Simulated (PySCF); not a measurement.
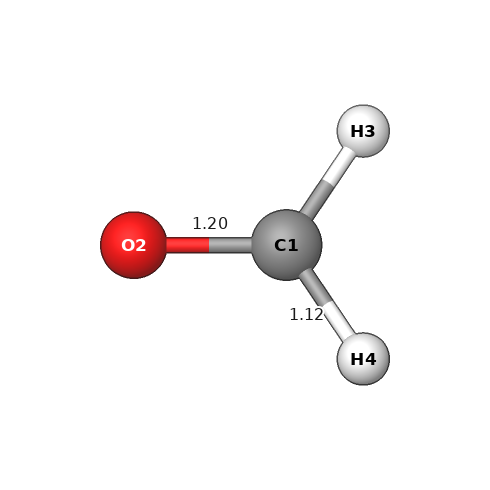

The numbers beside the sticks are distances in Å. Sticks don't show bond order. The geometry was computed by an optimisation with PBE0-D3(BJ)/def2-SVP. No frequency run is at hand to confirm it as a minimum.

### Which of the marked bonds are single, double, triple or aromatic?

C1–O2 double; C1–H4 single.

### Write the SMILES.

C=O

The PBE0-D3(BJ)/def2-SVP geometry optimisation behind this (4 atoms in its input) needed 4.5 s (wall time) on one thread (processor not recorded).
